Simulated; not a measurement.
This input was run:

```
crystal:
  lattice:
    - [1.88595407, 1.0888560899, 5.4784194971]
    - [-1.88595407, 1.0888560899, 5.4784194971]
    - [0.0, -2.1777121801, 5.478419497]
  atoms:
    - { symbol: F, position: [1.0, 0.0, 0.0] }
    - { symbol: I, position: [0.5, 0.5, 0.5] }
    - { symbol: Li, position: [0.2735111657, 0.2735111657, 0.2735111657] }
    - { symbol: Li, position: [0.7264888343, 0.7264888343, 0.7264888343] }
kpoints:
  mp_grid: { grid: [8, 8, 8] }
  band_path:
    path:
      - [0.0, 0.0, 0.0]
      - [0.5, 0.5, 0.5]
      - [0.8092191671, 0.1907808329, 0.5]
      - [0.5, -0.1907808329, 0.1907808329]
      - [0.5, 0.0, 0.0]
      - [0.3453904165, -0.3453904165, 0.0]
      - [0.6546095835, 0.0, 0.3453904165]
      - [0.5, 0.0, 0.5]
    npoints: 1
hamiltonian:
  xc: r2scan
scf:
  occupations: { method: fixed }
  n_extra_bands: 5
output:
  forces: true
  stress: true
  eigenvalues: true
  write_density: true
  write_potential: true
  elf: true
  volumetric_format: npy
```

Command:
```bash
dft run input.yaml --threads 4 --pin off --max-ram 3686MiB --backend cpu --events-out ev --progress --plain --runs-dir out
```

What does the calculation give for the electronic structure?

There is a gap; over the k points computed it is 2.77 eV (direct among those points). The upper group of valence states starts about 5.2 eV under the valence-band top (which lies at −1.4 eV on this axis), with a gap beneath it; it holds about 12 electrons a cell. Within the window shown, the tallest peak of the filled states lies 4.4 eV under the valence-band top, at about 8.1 states per eV and cell.

Spin-orbit coupling is left out, which matters for I.

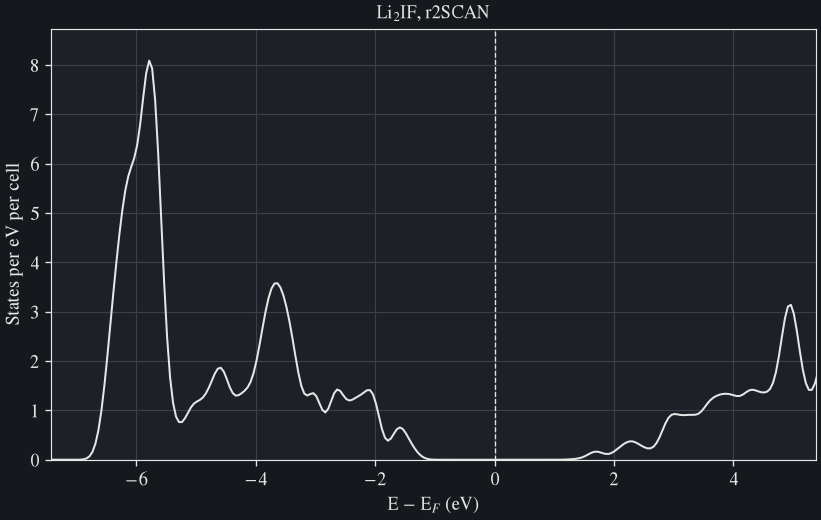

Density of states. Energies are counted from the Fermi level, put mid-gap where there is a gap. The curve is built from the levels of the k mesh with Gaussians 0.3 eV wide, which also blur the band edges.

Cost: the r2SCAN single point behind this (4 atoms in its input) took 9.6 s (wall time) on 4 threads (processor not recorded). The program was a development build.
